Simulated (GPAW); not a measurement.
# Magnetic state of MnSi15 (Si32 Mn2 d3p84) from several starts, part 2 of 2

Does MnSi15 (Si32 Mn2 d3p84) prefer parallel or opposed moments, or none?

GPAW 26.7.0; PBE; plane waves with GPAW's PAW setups, scalar-relativistic.

So far. Step 2 (Start 1: ferro ++): After 34 cycles the largest moment stands at 2.86 μB.

## 3. Order 2, typed as antiferro +-

Another pattern of signs weighs the neighbour shells otherwise.

The input, order2.py:

```python
import json
import numpy as np
from ase import Atoms
from ase.parallel import paropen, parprint
from gpaw import GPAW

atoms = Atoms(['Mn', 'Si', 'Mn', 'Si', 'Si', 'Si', 'Si', 'Si', 'Si', 'Si', 'Si', 'Si', 'Si', 'Si', 'Si', 'Si', 'Si', 'Si', 'Si', 'Si', 'Si', 'Si', 'Si', 'Si', 'Si', 'Si', 'Si', 'Si', 'Si', 'Si', 'Si', 'Si'],
    cell=[[10.862, 0.0, 0.0],
         [0.0, 10.862, 0.0],
         [0.0, 0.0, 5.431]],
    scaled_positions=[[0.0, 0.0, 0.0],
         [0.125, 0.125, 0.25],
         [0.0, 0.25, 0.5],
         [0.125, 0.375, 0.75],
         [0.25, 0.0, 0.5],
         [0.375, 0.125, 0.75],
         [0.25, 0.25, 0.0],
         [0.375, 0.375, 0.25],
         [0.0, 0.5, 0.0],
         [0.125, 0.625, 0.25],
         [0.0, 0.75, 0.5],
         [0.125, 0.875, 0.75],
         [0.25, 0.5, 0.5],
         [0.375, 0.625, 0.75],
         [0.25, 0.75, 0.0],
         [0.375, 0.875, 0.25],
         [0.5, 0.0, 0.0],
         [0.625, 0.125, 0.25],
         [0.5, 0.25, 0.5],
         [0.625, 0.375, 0.75],
         [0.75, 0.0, 0.5],
         [0.875, 0.125, 0.75],
         [0.75, 0.25, 0.0],
         [0.875, 0.375, 0.25],
         [0.5, 0.5, 0.0],
         [0.625, 0.625, 0.25],
         [0.5, 0.75, 0.5],
         [0.625, 0.875, 0.75],
         [0.75, 0.5, 0.5],
         [0.875, 0.625, 0.75],
         [0.75, 0.75, 0.0],
         [0.875, 0.875, 0.25]],
    pbc=True,
    magmoms=[4.5, 0.0, -4.5, 0.0, 0.0, 0.0, 0.0, 0.0, 0.0, 0.0, 0.0, 0.0, 0.0, 0.0, 0.0, 0.0, 0.0, 0.0, 0.0, 0.0, 0.0, 0.0, 0.0, 0.0, 0.0, 0.0, 0.0, 0.0, 0.0, 0.0, 0.0, 0.0])
atoms.calc = GPAW(mode={'name': 'pw', 'ecut': 450},
    xc='PBE',
    kpts={'size': (3, 3, 5), 'gamma': True},
    occupations={'name': 'fermi-dirac', 'width': 0.05},
    convergence={'density': 1e-05, 'energy': 1e-05},
    maxiter=200,
    mixer={'name': 'pulay', 'beta': 0.05, 'nmaxold': 6, 'weight': 50},
    symmetry={'tolerance': 1e-4},
    txt='order2.txt')
e = atoms.get_potential_energy(force_consistent=True)
res = {'free_energy': e, 'energy_sigma0': atoms.get_potential_energy(), 'fermi_energy': atoms.calc.get_fermi_level()}
res['moments'] = atoms.get_magnetic_moments().tolist()
res['total'] = atoms.get_magnetic_moment()
parprint('site moments (muB):', np.round(res['moments'], 3))
parprint(f"total moment: {res['total']:.3f} muB")
parprint(f'free energy: {e:.6f} eV')
atoms.calc.write('order2.gpw')
with paropen('results.json', 'w') as f:
    json.dump(res, f)
```

Launch:

```sh
$ OMP_NUM_THREADS=1 mpirun -n 4 gpaw python order2.py > order2.log
```

Numbers of over 12 decimals in the logs are rounded to 6 here.

What it wrote:

```text
site moments (muB): [ 2.636e+00  0.000e+00 -2.636e+00  5.800e-02  3.000e-03  0.000e+00
 -3.000e-03 -0.000e+00 -9.000e-03  0.000e+00  9.000e-03 -5.800e-02
 -4.000e-03  0.000e+00  4.000e-03  0.000e+00 -1.000e-03  0.000e+00
  1.000e-03 -0.000e+00  3.000e-03  0.000e+00 -3.000e-03  5.800e-02
 -3.000e-03  0.000e+00  3.000e-03  0.000e+00 -4.000e-03  0.000e+00
  4.000e-03 -5.800e-02]
total moment: 0.000 muB
free energy: -176.926940 eV

--- order2.txt ---
Input parameters:
  mode=PW(ecut=450),
  convergence={'density': 1e-05, 'energy': 1e-05},
  kpts=MonkhorstPack(size=(3, 3, 5), gamma=True),
  maxiter=200,
  mixer=Pulay(name='pulay', nmaxold=6, beta=0.05, weight=50, sigma=0.015, g_ss=None),
  occupations=Occupations(name='fermi-dirac', width=0.05),
  symmetry=Symmetry(tolerance=0.0001),
  xc=XC(name='PBE')

Diagonalizing LCAO Hamiltonian
Converting LCAO to pw mode
        .--------------------------.
       /|                          |
      / |                          |
     /  |  Si           Si         |
    /   |      Si            Si    |
   /  Si|           Si             |
  /    Si        Si  Si        Si  |
 *      .--Si------------Si--------.
 |     / Si Si        Si Si       /
 | Mn /      Si Si         Si    /
 |   Si Si    Si  Si Si    Si   /
 |  /Si            Si          /
 | /     Si            Si     /
 |/                          /
 Mn------------Si-----------*

Atoms  # Å, Bohr magnetons
|    | symbol |        x |        y |        z |    initial magnetic moments |
|----|--------|----------|----------|----------|-----------------------------|
|  0 |     Mn | 0.000000 | 0.000000 | 0.000000 | ( 0.0000,  0.0000,  4.5000) |
|  1 |     Si | 1.357750 | 1.357750 | 1.357750 | ( 0.0000,  0.0000,  0.0000) |
|  2 |     Mn | 0.000000 | 2.715500 | 2.715500 | ( 0.0000,  0.0000, -4.5000) |
|  3 |     Si | 1.357750 | 4.073250 | 4.073250 | ( 0.0000,  0.0000,  0.0000) |
|  4 |     Si | 2.715500 | 0.000000 | 2.715500 | ( 0.0000,  0.0000,  0.0000) |
|  5 |     Si | 4.073250 | 1.357750 | 4.073250 | ( 0.0000,  0.0000,  0.0000) |
|  6 |     Si | 2.715500 | 2.715500 | 0.000000 | ( 0.0000,  0.0000,  0.0000) |
|  7 |     Si | 4.073250 | 4.073250 | 1.357750 | ( 0.0000,  0.0000,  0.0000) |
|  8 |     Si | 0.000000 | 5.431000 | 0.000000 | ( 0.0000,  0.0000,  0.0000) |
|  9 |     Si | 1.357750 | 6.788750 | 1.357750 | ( 0.0000,  0.0000,  0.0000) |
| 10 |     Si | 0.000000 | 8.146500 | 2.715500 | ( 0.0000,  0.0000,  0.0000) |
| 11 |     Si | 1.357750 | 9.504250 | 4.073250 | ( 0.0000,  0.0000,  0.0000) |
| 12 |     Si | 2.715500 | 5.431000 | 2.715500 | ( 0.0000,  0.0000,  0.0000) |
| 13 |     Si | 4.073250 | 6.788750 | 4.073250 | ( 0.0000,  0.0000,  0.0000) |
[...]
| 24 |     Si | 5.431000 | 5.431000 | 0.000000 | ( 0.0000,  0.0000,  0.0000) |
| 25 |     Si | 6.788750 | 6.788750 | 1.357750 | ( 0.0000,  0.0000,  0.0000) |
| 26 |     Si | 5.431000 | 8.146500 | 2.715500 | ( 0.0000,  0.0000,  0.0000) |
| 27 |     Si | 6.788750 | 9.504250 | 4.073250 | ( 0.0000,  0.0000,  0.0000) |
| 28 |     Si | 8.146500 | 5.431000 | 2.715500 | ( 0.0000,  0.0000,  0.0000) |
| 29 |     Si | 9.504250 | 6.788750 | 4.073250 | ( 0.0000,  0.0000,  0.0000) |
| 30 |     Si | 8.146500 | 8.146500 | 0.000000 | ( 0.0000,  0.0000,  0.0000) |
| 31 |     Si | 9.504250 | 9.504250 | 1.357750 | ( 0.0000,  0.0000,  0.0000) |

Unit cell  # Å
| periodic |         x |         y |        z |   lengths |    angles |
|----------|-----------|-----------|----------|-----------|-----------|
|      yes | 10.862000 |  0.000000 | 0.000000 | 10.862000 | 90.000000 |
|      yes |  0.000000 | 10.862000 | 0.000000 | 10.862000 | 90.000000 |
|      yes |  0.000000 |  0.000000 | 5.431000 |  5.431000 | 90.000000 |

Number of symmetries: 2

BZ-sampling:
  Number of BZ points: 45
  Number of IBZ points: 16

  Monkhorst-Pack size: [3, 3, 5]
  Monkhorst-Pack shift: [0, 0, 0]

Plane wave coefficients: 13930
Cutoff: 450.000000 eV

Spin-components: 2 (collinear spins)
Bands:           94
Projectors:      162
Spin-degeneracy: 1
Datatype:        complex128

Parallelization:
  kpt:    4
  domain: 1
  band:   1

Density:
  Valence electrons: 150.0
  Components: 2
  Grid points: [54 54 27]
  Charge: 0.0  # |e|

Potential:
  Grid points: [54 54 27]

[... setups left out ...]
Reference energy: -299618.503652  # eV

eigensolver:
  PPCG
  Converge bands: occupied
  niter=2

density mixing:
  Pulay-Mixer
  Linear mixing parameters: 0.05
  Old densities: 6
  Fourier metric: weight=50, sigma=0.015

occupation numbers:
  Fermi-Dirac:
    width: 0.0500  # eV

poisson solver:
  ecut: 3600.000000  # eV

xc functional:
  name: PBE with 2 nearest neighbor stencil

convergence criteria:
- Maximum integral of absolute [dens]ity change: 1e-05 electrons / valence electron
- Maximum [total energy] change in last 3 cyles: 1e-05 eV / valence electron
- Maximum integral of absolute [eigenst]ate change: 4e-08 eV^2 / valence electron
maximum number of iterations: 200

SCF iterations
|iter     |      energy | eigst |  dens |  magmom |
|---------|-------------|-------|-------|---------|
|iter:   1|       0s | -177.413377 | +0.30 |       |  -0.0000|
|iter:   2|      32s | -177.262664 | -0.99 | -0.82 |  -0.0000|
|iter:   3|      62s | -177.090798 | -2.08 | -0.86 |  -0.0000|
|iter:   4|      92s | -176.935291 | -1.06 | -0.90 |  +0.0000|
|iter:   5|     124s | -176.776661 | -2.34 | -1.58 |  +0.0000|
|iter:   6|     155s | -176.774059 | -2.73 | -1.64 |  -0.0000|
|iter:   7|     187s | -176.773577 | -3.23 | -1.71 |  -0.0000|
|iter:   8|     218s | -176.851015 | -2.82 | -1.77 |  -0.0000|
|iter:   9|     249s | -176.850192 | -3.20 | -2.07 |  +0.0000|
|iter:  10|     279s | -176.866001 | -3.63 | -2.34 |  +0.0000|
[... 15 iterations left out ...]
|iter:  26|     763s | -176.879657c| -6.36 | -3.83 |  +0.0000|
|iter:  27|     791s | -176.879662c| -7.39 | -4.02 |  +0.0000|
|iter:  28|     822s | -176.879681c| -6.46 | -4.08 |  +0.0000|
|iter:  29|     836s | -176.879682c| -7.55c| -4.44 |  +0.0000|
|iter:  30|     851s | -176.879685c| -7.65c| -4.51 |  +0.0000|
|iter:  31|     866s | -176.879686c| -7.68c| -4.61 |  +0.0000|
|iter:  32|     881s | -176.879689c| -7.85c| -4.66 |  +0.0000|
|iter:  33|     895s | -176.879690c| -7.90c| -4.82 |  +0.0000|
|iter:  34|     910s | -176.879693c| -7.84c| -4.95 |  +0.0000|
|iter:  35|     925s | -176.879693c| -7.95c| -5.02c|  +0.0000|

Converged in 35 steps
Energy contributions relative to reference atoms: (reference = -299618.503652)

Energy contributions:
  Kinetic:         237.144205
  Coulomb:        -207.839341
  Zero:              0.016707
  External:          0.000000
  Xc:             -206.154017
  Entropy:          -0.094495
  Spinorbit:         0.000000
  ----------------------------
  Free energy:    -176.926940
  Extrapolated:   -176.879693

dipole moment: (-96.135968, -95.206055, -94.868265)  # |e|*Ang

Total magnetic moment: (0.000000, 0.000000, 0.000006)

Local magnetic moments
|        x |        y |         z |
|----------|----------|-----------|
| 0.000000 | 0.000000 |  2.635792 |  # Mn   0
| 0.000000 | 0.000000 |  0.000000 |  # Si   1
| 0.000000 | 0.000000 | -2.635790 |  # Mn   2
| 0.000000 | 0.000000 |  0.058153 |  # Si   3
| 0.000000 | 0.000000 |  0.003379 |  # Si   4
| 0.000000 | 0.000000 |  0.000000 |  # Si   5
| 0.000000 | 0.000000 | -0.003379 |  # Si   6
| 0.000000 | 0.000000 | -0.000378 |  # Si   7
| 0.000000 | 0.000000 | -0.008938 |  # Si   8
| 0.000000 | 0.000000 |  0.000000 |  # Si   9
| 0.000000 | 0.000000 |  0.008938 |  # Si  10
| 0.000000 | 0.000000 | -0.058153 |  # Si  11
[...]
| 0.000000 | 0.000000 | -0.002808 |  # Si  24
| 0.000000 | 0.000000 |  0.000000 |  # Si  25
| 0.000000 | 0.000000 |  0.002808 |  # Si  26
| 0.000000 | 0.000000 |  0.000378 |  # Si  27
| 0.000000 | 0.000000 | -0.004285 |  # Si  28
| 0.000000 | 0.000000 |  0.000000 |  # Si  29
| 0.000000 | 0.000000 |  0.004285 |  # Si  30
| 0.000000 | 0.000000 | -0.058153 |  # Si  31

Fermi level: 5.279
Eigenvalues  # (at kpt = [0.000, 0.000, 0.000])
| band index |      eig [eV] | occ [0-1] |      eig [eV] | occ [0-1] |
|------------|---------------|-----------|---------------|-----------|
|          0 |       -75.085 |     1.000 |       -75.085 |     1.000 |
|        ... |               |           |               |           |
|         67 |         3.682 |     1.000 |         3.682 |     1.000 |
|         68 |         3.942 |     1.000 |         3.942 |     1.000 |
|         69 |         4.056 |     1.000 |         4.056 |     1.000 |
|         70 |         4.256 |     1.000 |         4.256 |     1.000 |
|         71 |         4.482 |     1.000 |         4.482 |     1.000 |
|         72 |         4.599 |     1.000 |         4.599 |     1.000 |
|         73 |         4.648 |     1.000 |         4.648 |     1.000 |
|         74 |         5.265 |     0.568 |         5.265 |     0.568 |
|         75 |         5.374 |     0.129 |         5.374 |     0.129 |
|         76 |         5.539 |     0.005 |         5.539 |     0.005 |
|         77 |         5.731 |     0.000 |         5.731 |     0.000 |
|         78 |         5.766 |     0.000 |         5.766 |     0.000 |
|         79 |         6.019 |     0.000 |         6.019 |     0.000 |
|         80 |         6.194 |     0.000 |         6.194 |     0.000 |
|         81 |         6.210 |     0.000 |         6.210 |     0.000 |
|         82 |         6.359 |     0.000 |         6.359 |     0.000 |
|        ... |               |           |               |           |
|         93 |         8.007 |     0.000 |         8.007 |     0.000 |

No gap
No difference between direct/indirect transitions
```

Elapsed: 16 min, on 4 MPI ranks of Arm Neoverse V1, shared host; peak memory 2.4 GiB.

Spin moment in the augmentation sphere by element, in μB:

```csv
element,atoms,mean,spread (r.m.s.),least,largest
Mn,2,0.00,2.64,-2.64,2.64
Si,30,0.00,0.02,-0.06,0.06
```

The atoms farthest from the mean of their element:

```csv
atom,"x, y, z (Å)",spin moment in the augmentation sphere (μB)
Mn1,"0.00, 0.00, 0.00",2.64
Mn3,"0.00, 2.72, 2.72",-2.64
Si4,"1.36, 4.07, 4.07",0.06
Si12,"1.36, 9.50, 4.07",-0.06
Si32,"9.50, 9.50, 1.36",-0.06
Si24,"9.50, 4.07, 1.36",0.06
Si9,"0.00, 5.43, 0.00",-0.01
Si11,"0.00, 8.15, 2.72",0.01
```

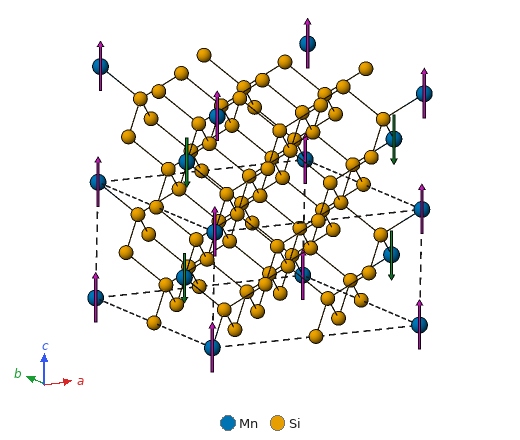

Spin moment in the augmentation sphere as arrows, the longest 2.64 μB. Up and down stand for the sign. Arrows give size and sign along the axis of quantisation, drawn up and down the page. The two directions have two colours. Bonds to atoms that aren't drawn are left out. 1×1×2 cells are drawn. Some periodic images of atoms are drawn too.

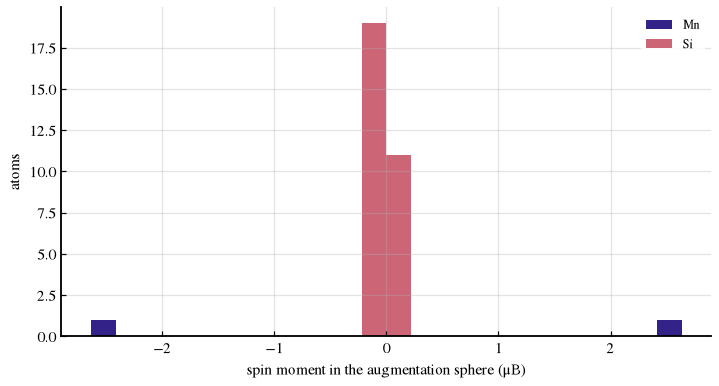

Spin moment in the augmentation sphere as a stacked histogram.

This step gave:

* magnetization: 0 μB
* final state: antiferromagnetic

It lies 166 meV a seeded atom over the first start, and its largest moment is 2.64 μB against 2.86 μB.

## 4. Ranking

These are free energies at a smearing of 0.05 eV, so its entropy term is in the differences. They are divided by the number of seeded atoms, so that cells of unlike size compare.

Orders:

```csv
start,final state,typed order kept,energy over the lowest (meV a seeded atom),largest site moment (μB),net moment (μB a primitive cell),mesh matched,CPU time (s)
ferro ++,ferromagnetic,yes,0,2.864,5.99,yes,4111
antiferro +-,antiferromagnetic,yes,165.6,2.636,0,yes,3893
```

## 5. Results

```json
{"lowest state found": "ferromagnetic (typed ferro ++)", "largest site moment": "2.86 μB", "next state": "antiferromagnetic, 166 meV a seeded atom higher"}
```

What this shows: The lowest state found is ferromagnetic, reached from the start ferro ++, with moments up to 2.86 μB. The next state costs 166 meV a seeded atom. Only 2 starts are shown; other collinear patterns, canted and longer-period orders are not.

[Logs and program files are shortened in this print: banners, set-up blocks, solver, clock and traceback lines can be left out without a mark of their own.]

[Logs are printed without paths, hosts, clocks, repeated set-up lines and the standing remarks that a program may print on its own settings, such as how far it seeks lower states.]

[Hosts, paths, dates, database ids (printed as entryN), source tags and the programs' standing remarks are cut or masked in the printed files.]

[Where a cell is said to come from a database of computed structures, the database is the Materials Project.]
